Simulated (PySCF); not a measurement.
**MgH (SMILES [MgH]): UCISD/ccECP-cc-pVTZ (core potential)**

Aim: the energy change on altering one bond length of MgH at UCISD/ccECP-cc-pVTZ (core potential), from 2 runs. Input form: a Python script.

The calculation is run with PySCF 2.14.0.

6 further runs of the same task are left out: 6 set aside as unsound or not needed.

**1. The structure to begin with**

MgH: 2 atoms, total charge 0, spin state doublet. As SMILES, `[MgH]`. The shape is that of a PBE0-D4/def2-TZVP optimisation.

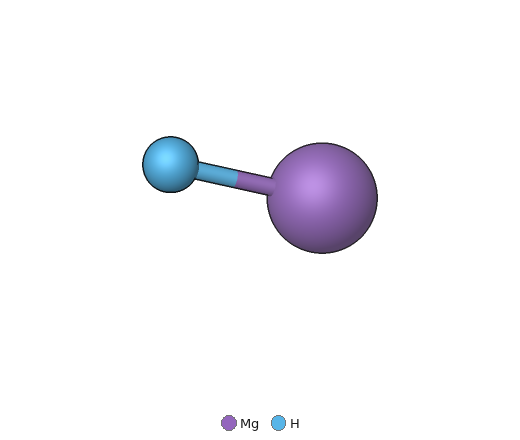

Viewed from a chosen angle; magnesium purple, hydrogen blue.

**2. A single-point energy at UCISD/ccECP-cc-pVTZ (core potential)**

File input.py:

```python
from pyscf import gto, ci

mol = gto.M(
    atom=[
    ('Mg', (-0.742670, 0.243830, -0.385720)),
    ('H', (0.742670, -0.243830, 0.385720)),
],
    ecp={'Mg': 'ccecp', 'H': 'ccecp'},
    charge=0,
    max_memory=1860,
    verbose=3,
    basis='ccecp-cc-pvtz',
    spin=1,
)

mf = mol.UHF()
mf.conv_tol = 1e-10
mf.kernel()
if not mf.converged:
    mf = mf.newton().run(mf.mo_coeff, mf.mo_occ)

cisd = ci.CISD(mf)
cisd.kernel()
e_tot = cisd.e_tot
print('E(%s) = %.9f' % ('CISD', e_tot))
```

Run with:

```
$ OMP_NUM_THREADS=1 python input.py
```

Standard output:

```text
converged SCF energy = -1.33054802855369  <S^2> = 0.76095412  2S+1 = 2.0109243
E(UCISD) = -1.371369469848492  E_corr = -0.04082144129480226
E(CISD) = -1.371369470
```

Wall time 1.5 s (1 thread of Arm Neoverse V1, shared host); peak memory 0.27 GiB.

**3. The distorted shape at the same level**

File run.py:

```python
from pyscf import gto, scf, ci

molecule = gto.Mole()
molecule.atom = '''
Mg    -6.455841     2.119553    -3.352966
H      1.403443    -0.460772     0.728905
'''
molecule.ecp = {'Mg': 'ccecp', 'H': 'ccecp'}
molecule.unit = 'bohr'
molecule.max_memory = 1860
molecule.verbose = 4
molecule.basis = 'ccecp-cc-pvtz'
molecule.charge = 0
molecule.spin = 1
molecule.build()

mf = scf.UHF(molecule)
mf.conv_tol = 1e-10
mf.kernel()
if not mf.converged:
    mf = mf.newton().run(mf.mo_coeff, mf.mo_occ)

cisd = ci.CISD(mf)
cisd.kernel()
energy = cisd.e_tot
print('E(%s) = %.9f' % ('CISD', energy))
```

Run with:

```
$ OMP_NUM_THREADS=1 python run.py
```

Standard output:

```text
PySCF version 2.14.0

[INPUT] num. atoms = 2
[INPUT] num. electrons = 3
[INPUT] charge = 0
[INPUT] spin (= nelec alpha-beta = 2S) = 1
[INPUT] symmetry False subgroup None
[INPUT] Mole.unit = bohr
[INPUT] Symbol           X                Y                Z      unit          X                Y                Z       unit  Magmom
[INPUT]  1 Mg    -3.416283934523   1.121619144937  -1.774313196190 AA   -6.455841000000   2.119553000000  -3.352966000000 Bohr   0.0
[INPUT]  2 H      0.742670052425  -0.243830041830   0.385719914926 AA    1.403443000000  -0.460772000000   0.728905000000 Bohr   0.0

nuclear repulsion = 0.216818133085341
number of shells = 15
number of NR pGTOs = 86
number of NR cGTOs = 43
basis = ccecp-cc-pvtz
ecp = {'Mg': 'ccecp', 'H': 'ccecp'}

******** <class 'pyscf.scf.uhf.UHF'> ********
method = UHF
initial guess = minao
damping factor = 0
level_shift factor = 0
DIIS = <class 'pyscf.scf.diis.CDIIS'>
diis_start_cycle = 1
diis_space = 8
diis_damp = 0
SCF conv_tol = 1e-10
SCF conv_tol_grad = None
SCF max_cycles = 50
direct_scf = True
direct_scf_tol = 1e-13
number electrons alpha = 2  beta = 1
Set gradient conv threshold to 1e-05
init E= -1.11108470920683
[... the frontier-level lines of each cycle are left out ...]

cycle= 1 E= -1.27719811209791  delta_E= -0.166  |g|= 0.0737  |ddm|= 0.984
cycle= 2 E= -1.28652963429753  delta_E= -0.00933  |g|= 0.0297  |ddm|= 0.266
cycle= 3 E= -1.28830470584349  delta_E= -0.00178  |g|= 0.000849  |ddm|= 0.187
cycle= 4 E= -1.28830642574943  delta_E= -1.72e-06  |g|= 0.000215  |ddm|= 0.00577
cycle= 5 E= -1.28830661202727  delta_E= -1.86e-07  |g|= 0.000115  |ddm|= 0.00179
cycle= 6 E= -1.28830670821803  delta_E= -9.62e-08  |g|= 7.72e-05  |ddm|= 0.00144
cycle= 7 E= -1.28830678097882  delta_E= -7.28e-08  |g|= 6.9e-05  |ddm|= 0.000894
cycle= 8 E= -1.28830693721576  delta_E= -1.56e-07  |g|= 5.26e-05  |ddm|= 0.00206
cycle= 9 E= -1.28830710345026  delta_E= -1.66e-07  |g|= 1.26e-05  |ddm|= 0.00454
cycle= 10 E= -1.28830710797891  delta_E= -4.53e-09  |g|= 1.38e-06  |ddm|= 0.000885
cycle= 11 E= -1.2883071079848  delta_E= -5.89e-12  |g|= 4.31e-07  |ddm|= 1.11e-05
Extra cycle  E= -1.28830710798531  delta_E= -5.03e-13  |g|= 2.11e-07  |ddm|= 1.35e-06
converged SCF energy = -1.28830710798531  <S^2> = 0.75027748  2S+1 = 2.0002775

******** <class 'pyscf.ci.ucisd.UCISD'> ********
CISD nocc = (np.int64(2), np.int64(1)), nmo = (43, 43)
max_cycle = 50
direct = 0
conv_tol = 1e-09
max_cycle = 50
max_space = 12
lindep = 0
nroots = 1
Init t2, MP2 energy = -0.0239677545467839
UCISD converged
E(UCISD) = -1.322437884305208  E_corr = -0.03413077631990211
E(CISD) = -1.322437884
```

It took 1.4 s on 1 thread of Arm Neoverse V1, shared host; peak memory 0.26 GiB.

**4. Outcome**

At UCISD/ccECP-cc-pVTZ (core potential):

```
                                                                   quantity        value
                                                  first shape: total energy  -1.37137 Eh
                          first shape: dipole moment (Hartree–Fock density)       1.44 D
    first shape: HOMO energy (Hartree–Fock orbitals) (highest over α and β)     -7.12 eV
     first shape: LUMO energy (Hartree–Fock orbitals) (lowest over α and β)      0.54 eV
                                            first shape: correlation energy    -40.8 mEh
                             first shape: ⟨S²⟩ of the reference determinant        0.761
                                              distorted shape: total energy  -1.32244 Eh
                      distorted shape: dipole moment (Hartree–Fock density)       0.01 D
distorted shape: HOMO energy (Hartree–Fock orbitals) (highest over α and β)     -6.90 eV
 distorted shape: LUMO energy (Hartree–Fock orbitals) (lowest over α and β)      0.69 eV
                                        distorted shape: correlation energy    -34.1 mEh
                         distorted shape: ⟨S²⟩ of the reference determinant        0.750
         energy change with the Mg1–H2 bond stretched from 1.743 to 4.881 Å     1.331 eV
```

With the Mg1–H2 bond stretched from 1.743 to 4.881 Å the energy rises by 1.33 eV (128 kJ/mol). The first shape isn't relaxed at this level, so the change isn't measured from a minimum.
